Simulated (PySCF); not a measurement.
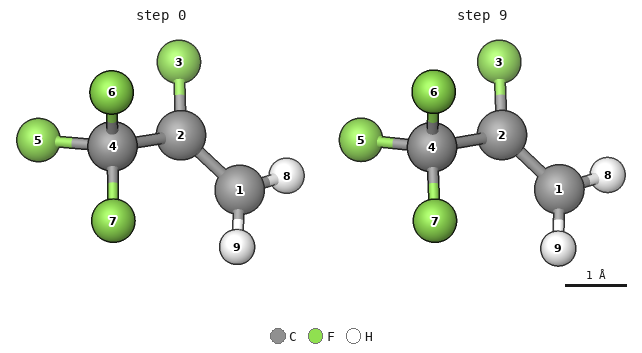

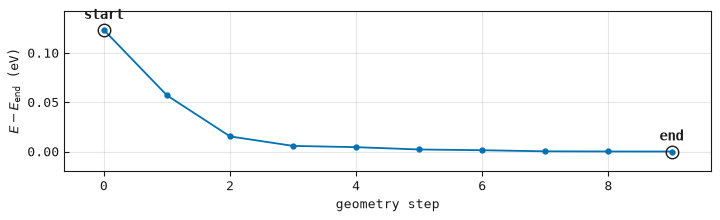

First and last geometry of a relaxation of C3H2F4, with the history of the run. The picture is a ball-and-stick view, seen at a tilt.

The start comes from GFN2-xTB. Its atoms were then displaced at random by about 0.01 Å.

Computed with PBE0-D3(BJ)/def2-SVP geometry optimisation, gas phase (PySCF). 

> What do the curves and the structures tell?

It converged. C4 moves most after the best rigid fit: 0.035 Å. Largest moves by element: C 0.035 Å, F 0.034 Å, H 0.027 Å. Some distances before and after: C1–H9 1.050 → 1.089 Å, C2–C4 1.476 → 1.507 Å, C4–F5 1.356 → 1.332 Å, C4–F7 1.349 → 1.330 Å. Bond angles that change, for instance: C2–C4–F6 114.0° → 110.8°, F5–C4–F7 105.2° → 108.3°, C2–C4–F5 113.3° → 110.7°. After 9 geometry steps the energy has fallen by 0.123 eV.

```csv
step,"E − E(0), eV"
0,0.0000
1,-0.0663
2,-0.1079
3,-0.1175
4,-0.1188
5,-0.1211
6,-0.1219
7,-0.1230
8,-0.1232
9,-0.1232
```

Time and hardware: the PBE0-D3(BJ)/def2-SVP geometry optimisation behind this (9 atoms in its input) took 68 s on one thread of Arm Neoverse N1, with a peak memory of 0.45 GiB. The host was shared with other jobs, which can slow a run.
